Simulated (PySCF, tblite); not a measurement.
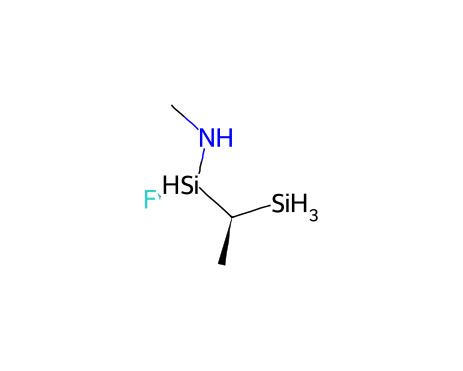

Give its SMILES.

CN[Si@@H](F)[C@H](C)[SiH3]

Give the formula, hydrogens included.

C3H12FNSi2.

An optimisation with GFN2-xTB gave a structure of which point group?

C1.

The parts below concern this one geometry. Atoms keep their numbers from picture to picture. The geometry was computed by an optimisation with GFN2-xTB. A GFN2-xTB frequency run at this geometry shows a minimum.

## Electronic properties

A GFN2-xTB frequency run at this geometry shows a minimum. Level of theory: CAM-B3LYP/def2-SVPD, gas phase (PySCF 2.14.0). Excitations: vertical, linear response.

Computed properties:

- dipole moment: 2.46 D
- HOMO energy (Kohn–Sham orbital): −8.45 eV
- LUMO energy (Kohn–Sham orbital): 1.07 eV
- HOMO–LUMO gap: 9.52 eV
- mean static polarisability: 95.6 bohr³
- lowest vertical singlet excitation: 6.33 eV
- its oscillator strength: 0.003
- brightest of the 8 lowest singlets: 8.18 eV
- its oscillator strength: 0.09

## Bond orders

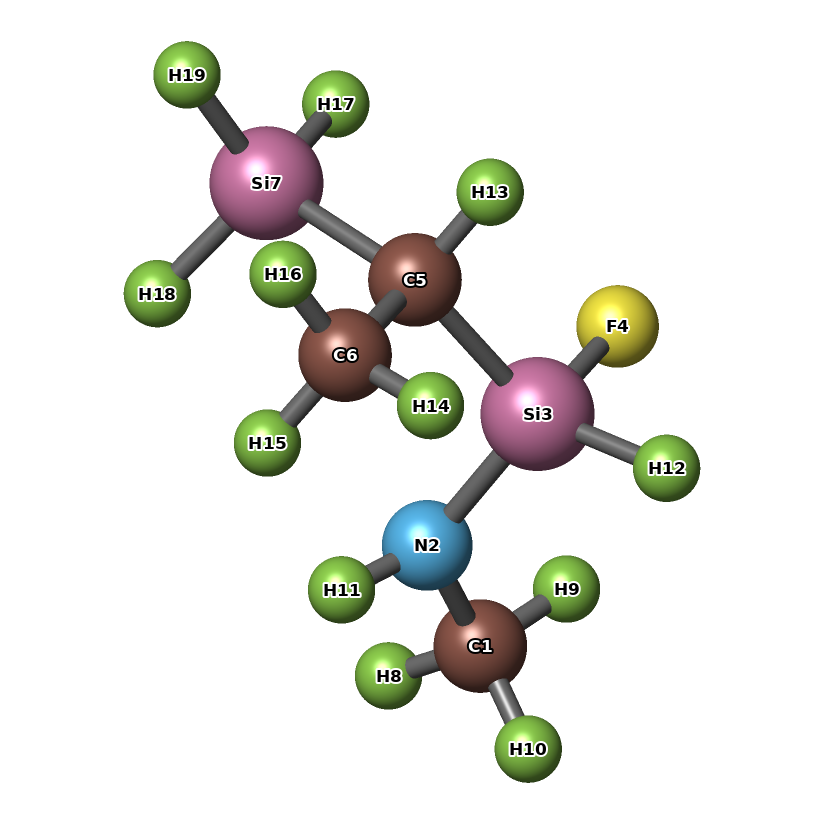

The thickness of each stick grows with its Mayer bond order. A GFN2-xTB frequency run at this geometry shows a minimum. Method: PBE0/pcSseg-1 (PySCF 2.14.0).

List the Mayer bond orders of C1–N2, N2–Si3, Si3–F4, Si3–C5, C5–C6, C5–Si7 (bonds between heavy atoms, one of each equivalent set).

```csv
bond,Mayer order,length (Å)
C1–N2,0.96,1.446
N2–Si3,0.99,1.710
Si3–F4,0.91,1.617
Si3–C5,0.88,1.893
C5–C6,1.02,1.530
C5–Si7,0.89,1.908
```

## NMR shielding

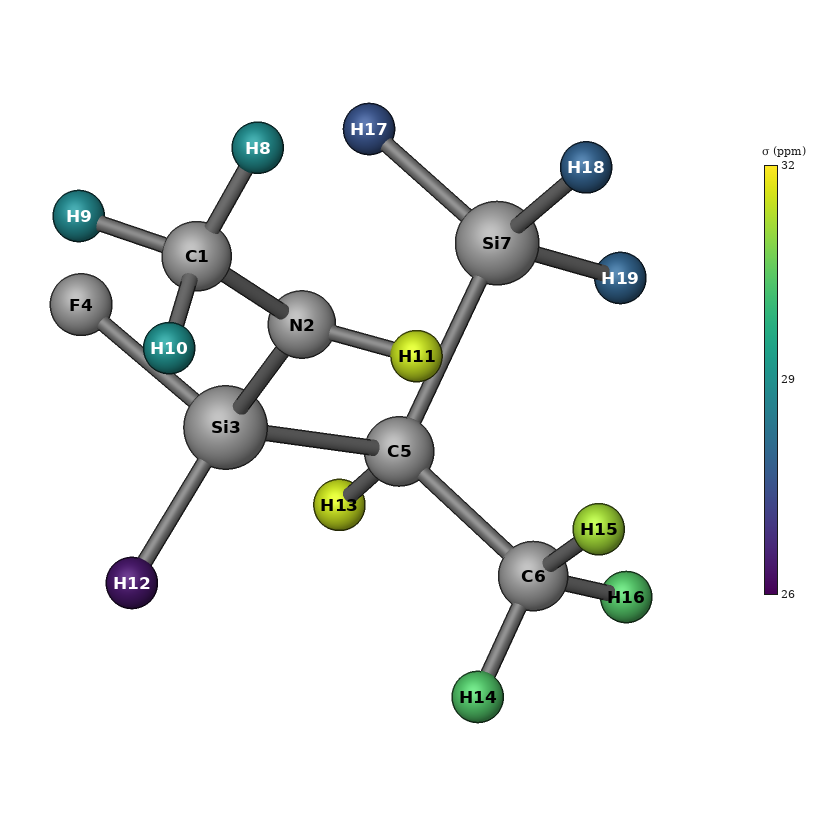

Atoms are coloured by their isotropic NMR shieldings (H only, the others grey). A GFN2-xTB frequency run at this geometry shows a minimum. Level of theory: GIAO PBE0/pcSseg-1 NMR shielding, non-relativistic, gas phase (PySCF 2.14.0).

List the isotropic NMR shieldings of the H atoms.

```
atom  σ (ppm)
  H8    28.89
  H9    28.80
 H10    28.99
 H11    31.47
 H12    26.39
 H13    31.51
 H14    30.36
 H15    31.17
 H16    30.39
 H17    27.55
 H18    27.87
 H19    27.91
```

The geometry is semi-empirical. Around Si such bond lengths and angles can be off by a tenth of an ångström or more and by several degrees, and values that hang on the shape move with them.

Wall times with 19 atoms in the input: PBE0/pcSseg-1 NMR shielding in PySCF, 32 s; TDDFT CAM-B3LYP/def2-SVPD in PySCF, 83 s. They ran on one thread of Arm Neoverse V1. This isn't a like-for-like benchmark. The hosts were shared with other jobs.
